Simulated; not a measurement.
## Electronic structure of ClFH4Si2 in real space

```xyz
8

F    -1.5987    1.6608    0.4612
Si   -0.1283    1.1710   -0.0608
Si    0.0158   -1.1675    0.0967
Cl    1.9421   -1.6034   -0.5975
H     0.0400    1.6027   -1.4760
H     0.9135    1.8087    0.7909
H    -0.9765   -1.8674   -0.7649
H    -0.1159   -1.6620    1.4948
```

Computed with RKS B3LYP-D4/def2-SVP.

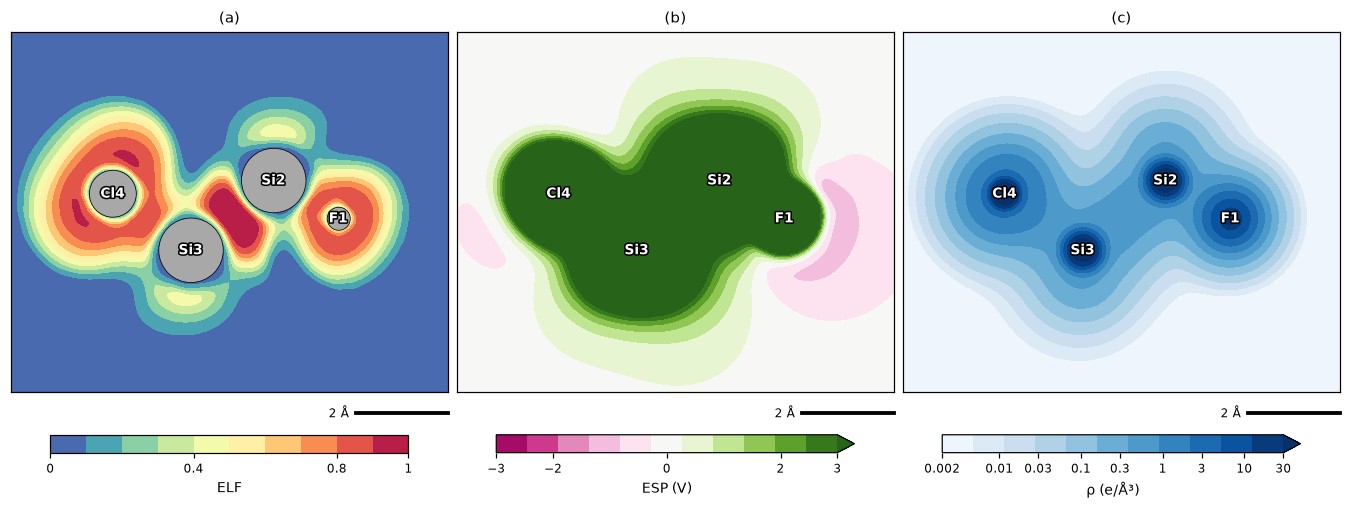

Figure 1. (a) electron localisation function; (b) molecular electrostatic potential; (c) electron density on the plane of atoms Si2, Si3 and Cl4. Grey discs cover the atomic cores in the ELF map.

What do the fields say about this system?

Answer. Atoms in the plane: F, Si and Cl. Si–F (1.64 Å): ρ is about 0.97 e/Å³ halfway; the ELF peaks at about 0.85 in the valence shell of F, 0.6 Å from its nucleus, and is about 0.45 at the midpoint. Si–Cl (2.09 Å): ρ is about 0.8 e/Å³ halfway; the ELF peaks at about 0.90 between the atoms, as expected for a polar covalent bond. Si–Si (2.35 Å): ρ at the midpoint is about 0.68 e/Å³; the ELF peaks at about 1 between the atoms, as expected for localised, covalent bonding. The ELF also peaks beside F1 and Cl4, away from the bonds: lone-pair regions. In this plane, outside the dense part of the molecule, the potential is most negative (−1.2 V) near F1.

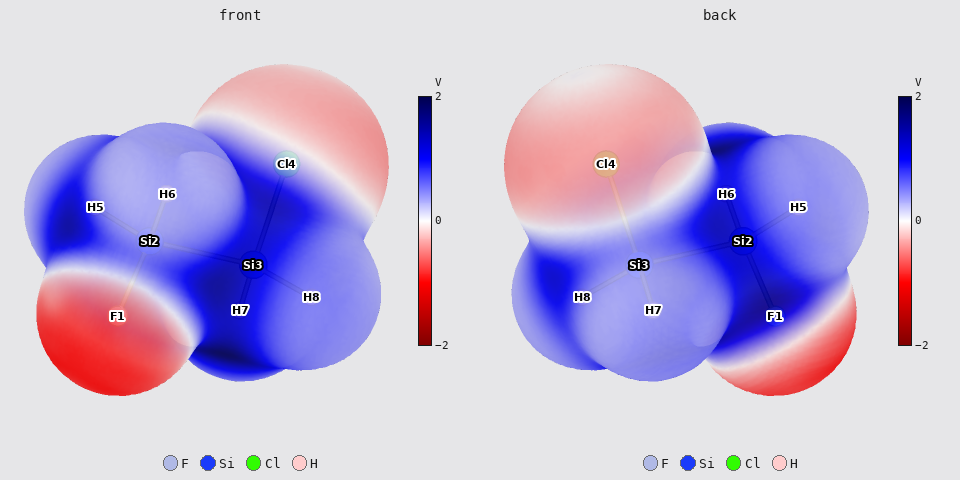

Figure 2. The molecular electrostatic potential painted on the density surface at 0.002 e/bohr³, seen from the front and from behind; the colour scale runs from red (negative) to blue (positive).

Describe the electrostatic potential map.

Answer. The most negative region (about −0.9 V, or −21 kcal/mol for a unit charge) lies over F1, the most positive (about +1.8 V, or +42 kcal/mol for a unit charge) over Si2 and Si3.

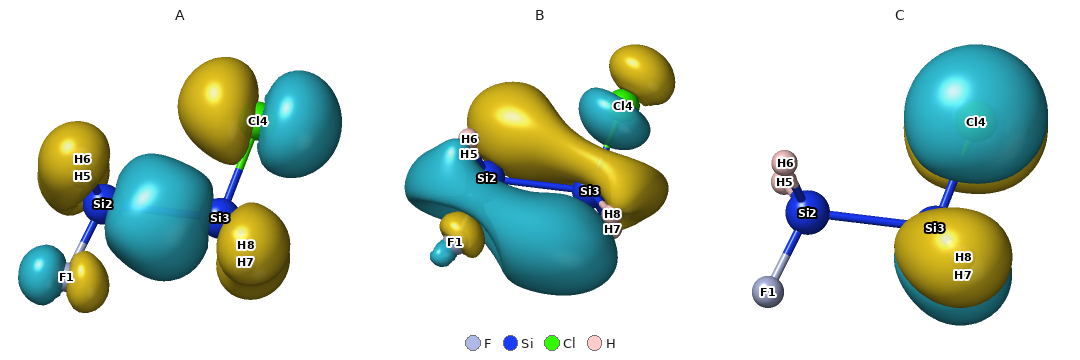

Figure 3. Three frontier orbitals at ±0.08 Å⁻³ᐟ² (yellow and cyan are the two phases), in no order.

Order the three orbitals by energy and name them.

Answer. C is the HOMO−1 (−8.69 eV). It lies mainly on Cl4 (about 70 %), Si3 (about 10 %), H7 (about 10 %) and H8 (about 10 %); largely a lone pair of Cl4. A is the HOMO (−7.99 eV). Its weight (Hirshfeld) is mainly on Cl4 (about 30 %), Si2 (about 25 %), Si3 (about 25 %) and F1 (about 5 %). B is the LUMO (−1.11 eV). It lies mainly on Si3 (about 35 %), Si2 (about 35 %), Cl4 (about 15 %) and F1 (about 5 %).

What is the HOMO–LUMO gap?

Answer. 6.88 eV between the orbital energies.

The B3LYP-D4/def2-SVP relaxation behind this (8 atoms in its input) took 14 s (wall time) on one thread (processor not recorded). The command was `dft run input.yaml --threads 1 --pin off --max-ram 2048MiB --backend cpu --events-out ev --progress --plain --runs-dir out`. The program was a development build.
